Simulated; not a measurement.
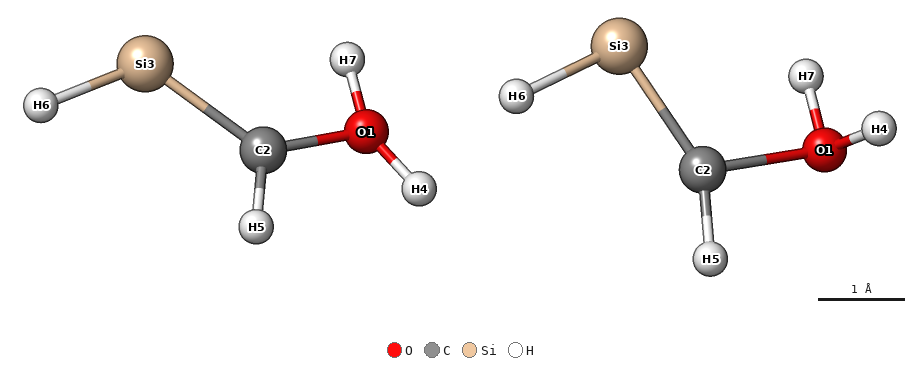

Two geometries of CH$_{4}$OSi, drawn at one scale. One is the start of a relaxation, the other its converged end. The picture is a ball-and-stick view, seen at a tilt.

The calculation used RKS PBE-D4/def2-SVP. Set-up: force threshold 0.03 eV/Å; at most 250 steps.

Q: Which of the two is the end point?

A: The right one is the relaxed one. H4 moves most after the best rigid fit: 0.77 Å. By element the largest moves are H 0.77 Å, C 0.34 Å, Si 0.27 Å, O 0.24 Å. Near-neighbour distances that change, for instance: O1–C2 1.359 → 1.636 Å, Si3–H6 1.473 → 1.535 Å, C2–Si3 1.726 → 1.761 Å, O1–H7 0.970 → 1.004 Å. Among the angles between lasting bonds that change: H4–O1–H7 152.9° → 104.4°, Si3–C2–H5 117.3° → 149.4°, C2–Si3–H6 116.6° → 94.3°. The energy falls by 176.0 kJ/mol in 9 geometry steps. Largest force component: 5.9 eV/Å at the start, 0.012 eV/Å at the end.

The run behind this (7 atoms in its input) took 11 s (wall time) on 2 threads of Intel Xeon Platinum 8175M. Launch command: `dft run in.yaml --threads 2 --pin off --events-out ev --progress --plain --max-ram 4352MiB`. The host was shared, and the program was a development build.
